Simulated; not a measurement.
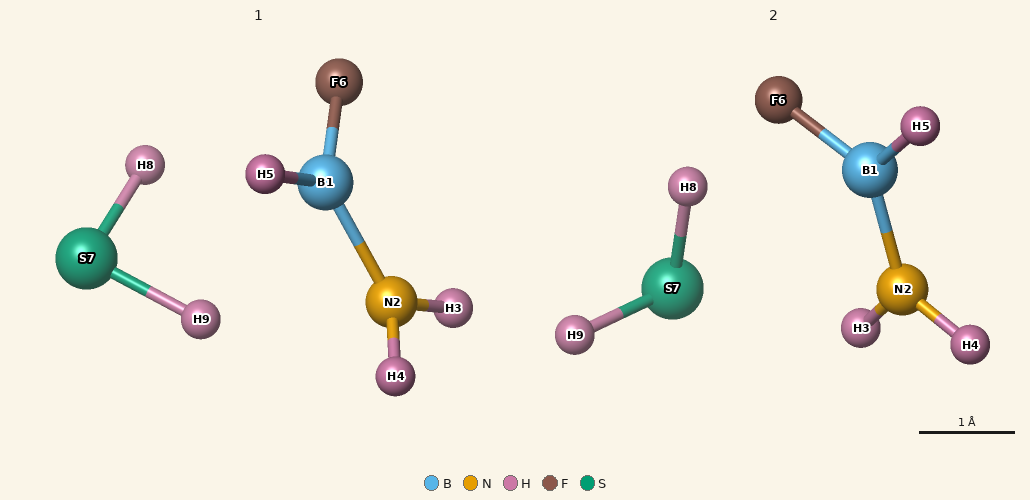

Two geometries of BNH5SF, drawn at one scale. One is the start of a relaxation, the other its converged end. A ball-and-stick model, seen from a free direction.

All numbers below come from an electronic-structure code, RKS PBE/6-31G*. Settings: no spin polarisation; force threshold 0.03 eV/Å; at most 50 steps.

> Which geometry has the lower energy?

Structure 2 is the relaxed one. The run prepares an end point of a later path (reaction) calculation, from a guessed geometry. Over 26 accepted moves (29 points after the start) the energy falls by 26.9 kJ/mol. Largest force component: 2.1 eV/Å at the start, 0.017 eV/Å at the end. The line search rejected the trial steps at points 7, 10, 19 of the run. The atom that moves furthest after the best rigid fit is H9 (1.67 Å). By element the largest moves are H 1.67 Å, S 1.48 Å, F 1.00 Å, B 0.50 Å, N 0.26 Å. Near-neighbour distances that change, for instance: B1–N2 1.482 → 1.399 Å, S7–H9 1.385 → 1.359 Å, B1–F6 1.346 → 1.362 Å, B1–H5 1.200 → 1.206 Å. Bond angles that change, for instance: H5–B1–F6 121.1° → 118.3°. The run took 78 s on 1 thread of Arm Neoverse V1 (shared host), peak memory 0.16 GiB.

Limits of the set-up: the start holds two separate molecules, 2.3 Å apart at their closest, whose relative position is a soft coordinate and is computed without a dispersion correction.
